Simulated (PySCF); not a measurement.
## CH$_{4}$GeO$_{2}$: excited-state calculation

The run: excited-state calculation of CH$_{4}$GeO$_{2}$, SMILES [OH][GeH3].[C-]#[O+]. Method and program: TDDFT CAM-B3LYP/def2-SVPD, vertical, gas phase, core orbitals frozen in the response (PySCF 2.14.0).

The geometry comes from this level: PBE0-D3(BJ)/def2-SVPD.

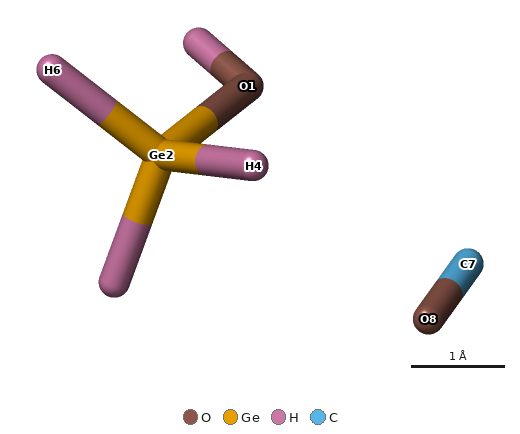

Fig. 1: The structure as given in the input (stick view, seen at a tilt; atoms are numbered from 1 in the order of the input). Sticks mark near contacts. Bond lengths as drawn: C–O 1.13 Å, Ge–H 1.53 to 1.54 Å, Ge–O 1.80 Å and H–O 0.96 Å.

### Input file
```
{"job": {"kind": "uv", "xc": "CAM-B3LYP", "basis": "def2-SVPD", "nstates": 6, "ntriplets": 2}, "charge": 0, "multiplicity": 1, "parts": [{"atoms": "0-5", "charge": 0, "multiplicity": 1}, {"atoms": "6-7", "charge": 0, "multiplicity": 1}]}
O      0.224362     1.068197     0.419757
Ge    -0.040542    -0.642888    -0.061482
H     -0.267918     1.705400    -0.103728
H      0.289175    -1.454327     1.194744
H      0.907967    -0.996028    -1.220630
H     -1.508039    -0.823448    -0.492589
C      3.210893     1.293517     1.312658
O      3.231470     0.184335     1.099429
```

The first line tells a small driver script what to run in PySCF; the rest is the geometry in Å.

Launch command:
```bash
OMP_NUM_THREADS=1 python <driver script> task.json out
```

### What the program printed
```
coarse grid: 32848 points
cycle   1  E = -2267.4460488602  dE = -4.956e-01  |g| = 9.536e-01  |ddm| = 2.876e+00
cycle   2  E = -2267.1931494310  dE =  2.529e-01  |g| = 1.529e+00  |ddm| = 1.674e+00
cycle   3  E = -2267.6070567649  dE = -4.139e-01  |g| = 1.321e-01  |ddm| = 1.009e+00
cycle   4  E = -2267.6091750499  dE = -2.118e-03  |g| = 5.833e-02  |ddm| = 1.146e-01
cycle   5  E = -2267.6096789799  dE = -5.039e-04  |g| = 1.778e-02  |ddm| = 5.160e-02
cycle   6  E = -2267.6097306858  dE = -5.171e-05  |g| = 3.349e-03  |ddm| = 1.228e-02
cycle   7  E = -2267.6097325846  dE = -1.899e-06  |g| = 3.339e-04  |ddm| = 4.528e-03
final grid: 68152 points
cycle   8  E = -2267.6096910312  dE = -3.739e-08  |g| = 2.485e-04  |ddm| = 1.045e-03
cycle   9  E = -2267.6096910228  dE =  8.376e-09  |g| = 3.432e-04  |ddm| = 4.966e-04
cycle  10  E = -2267.6096910438  dE = -2.095e-08  |g| = 3.935e-05  |ddm| = 2.275e-04
cycle  11  E = -2267.6096910440  dE = -2.410e-10  |g| = 1.748e-05  |ddm| = 3.381e-05
converged SCF energy = -2267.6096910440

Static polarisability (au): isotropic 49.820, principal 46.449 49.611 53.401

Singlet excitations
state   eV       nm        f      main configurations
  1   6.8175    181.9   0.01008   H->L 0.84, H->L+2 0.09
  2   7.7925    159.1   0.03755   H-1->L 0.81
  3   7.9315    156.3   0.05179   H->L+3 0.72, H->L+2 0.18
  4   7.9965    155.0   0.03134   H->L+2 0.66, H->L+3 0.14, H->L 0.10
  5   8.1113    152.9   0.00376   H->L+1 0.86
  6   8.4267    147.1   0.09416   H-2->L+2 0.26, H-4->L+2 0.20, H-2->L 0.18

Triplet excitations (Tamm-Dancoff, eV): 5.9154 5.9672

== part 1 alone, relaxed ==
coarse grid: 22488 points
cycle   1  E = -2154.3135125297  dE = -6.522e-01  |g| = 7.831e-01  |ddm| = 2.336e+00
cycle   2  E = -2154.1848810495  dE =  1.286e-01  |g| = 1.150e+00  |ddm| = 1.362e+00
cycle   3  E = -2154.4184194576  dE = -2.335e-01  |g| = 8.461e-02  |ddm| = 8.157e-01
cycle   4  E = -2154.4194256219  dE = -1.006e-03  |g| = 3.259e-02  |ddm| = 9.719e-02
cycle   5  E = -2154.4195429633  dE = -1.173e-04  |g| = 2.944e-03  |ddm| = 2.161e-02
cycle   6  E = -2154.4195450587  dE = -2.095e-06  |g| = 4.513e-04  |ddm| = 6.187e-03
final grid: 45736 points
cycle   7  E = -2154.4195406247  dE = -5.489e-08  |g| = 4.212e-04  |ddm| = 1.136e-03
cycle   8  E = -2154.4195405988  dE =  2.584e-08  |g| = 5.771e-04  |ddm| = 8.216e-04
cycle   9  E = -2154.4195406591  dE = -6.029e-08  |g| = 3.660e-05  |ddm| = 3.891e-04
cycle  10  E = -2154.4195406594  dE = -2.447e-10  |g| = 1.248e-05  |ddm| = 4.091e-05
converged SCF energy = -2154.4195406594

Static polarisability (au): isotropic 37.062, principal 36.394 36.741 38.052

Singlet excitations
state   eV       nm        f      main configurations
  1   6.7529    183.6   0.00822   H->L 0.93
  2   7.7719    159.5   0.03102   H-1->L 0.91
  3   7.8971    157.0   0.04684   H->L+1 0.91
  4   8.5959    144.2   0.07016   H->L+2 0.60, H-3->L 0.22, H->L+4 0.08
  5   8.6728    143.0   0.00940   H->L+4 0.40, H->L+2 0.23, H-3->L 0.18
  6   8.6737    142.9   0.05078   H-1->L+1 0.70

Triplet excitations (Tamm-Dancoff, eV): 6.3321 7.2449

== part 2 alone, relaxed ==
coarse grid: 2176 points
cycle   1  E = -113.1010634382  dE =  1.530e-01  |g| = 5.512e-01  |ddm| = 1.575e+00
cycle   2  E = -112.9576604395  dE =  1.434e-01  |g| = 1.060e+00  |ddm| = 8.690e-01
cycle   3  E = -113.1612658176  dE = -2.036e-01  |g| = 1.878e-02  |ddm| = 5.721e-01
cycle   4  E = -113.1613282997  dE = -6.248e-05  |g| = 4.961e-03  |ddm| = 1.916e-02
cycle   5  E = -113.1613334316  dE = -5.132e-06  |g| = 1.046e-03  |ddm| = 4.661e-03
final grid: 22416 points
cycle   6  E = -113.1888462831  dE = -4.288e-06  |g| = 3.607e-03  |ddm| = 9.621e-03
cycle   7  E = -113.1888412240  dE =  5.059e-06  |g| = 6.558e-03  |ddm| = 5.417e-03
cycle   8  E = -113.1888488412  dE = -7.617e-06  |g| = 1.794e-04  |ddm| = 3.408e-03
cycle   9  E = -113.1888488475  dE = -6.291e-09  |g| = 2.072e-05  |ddm| = 1.870e-04
cycle  10  E = -113.1888488476  dE = -1.027e-10  |g| = 5.513e-06  |ddm| = 2.668e-05
converged SCF energy = -113.1888488476

Static polarisability (au): isotropic 12.966, principal 11.873 11.873 15.151

Singlet excitations
state   eV       nm        f      main configurations
  1   8.5180    145.6   0.08053   H->L 0.97
  2   8.5180    145.6   0.08053   H->L+1 0.97
  3   9.7683    126.9   0.00000   H-2->L+1 0.49, H-1->L 0.49
  4  10.1646    122.0   0.00000   H-1->L+1 0.49, H-2->L 0.49
  5  10.1647    122.0   0.00000   H-1->L 0.49, H-2->L+1 0.49
  6  11.7157    105.8   0.01472   H->L+2 0.91

Triplet excitations (Tamm-Dancoff, eV): 5.9973 5.9973
```

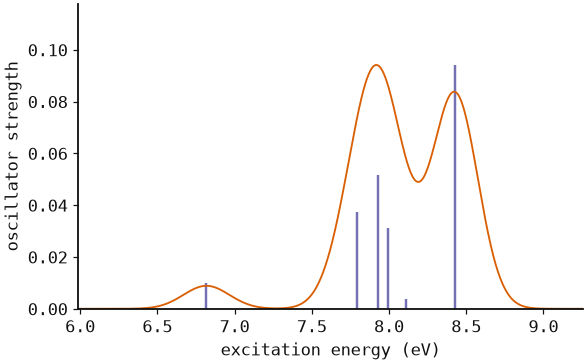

Fig. 2: Computed excitations as sticks (degenerate states added up, dark ones marked on the axis), with a Gaussian envelope of 0.35 eV full width at half maximum, scaled to the tallest. Of the 6 states the lowest lies at 6.82 eV (f = 0.010); the strongest line is at 8.43 eV, or 147 nm (f = 0.094).

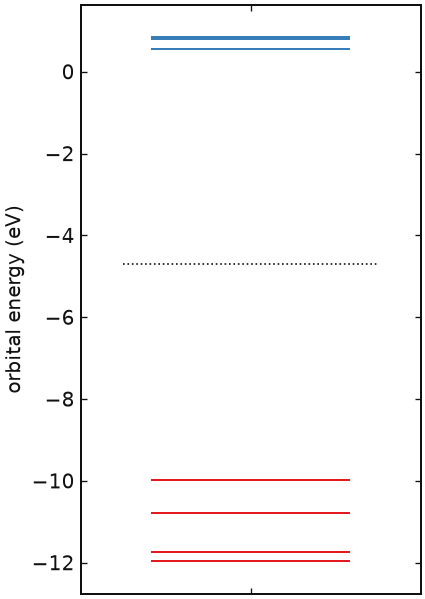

Fig. 3: Orbital energies near the frontier; the dotted line parts filled from empty levels, and levels within 0.02 eV of each other stand side by side. Highest filled −9.98 eV, lowest empty 0.56 eV, 10.54 eV apart.

### Summary

```tsv
quantity	value
outcome	converged
total energy	−2267.609691 hartree
HOMO	−9.98 eV
LUMO	0.56 eV
dipole moment	1.78 D
mean polarisability	49.82 a.u.
lowest singlet excitation	6.82 eV
hardware	1 CPU thread, shared host
wall time	14 s
peak memory	0.62 GiB
```

Spin–orbit coupling is left out, which matters for the heavy atoms.

Hardware: one thread of Intel Xeon 6975P-C. The machine was shared with other jobs.
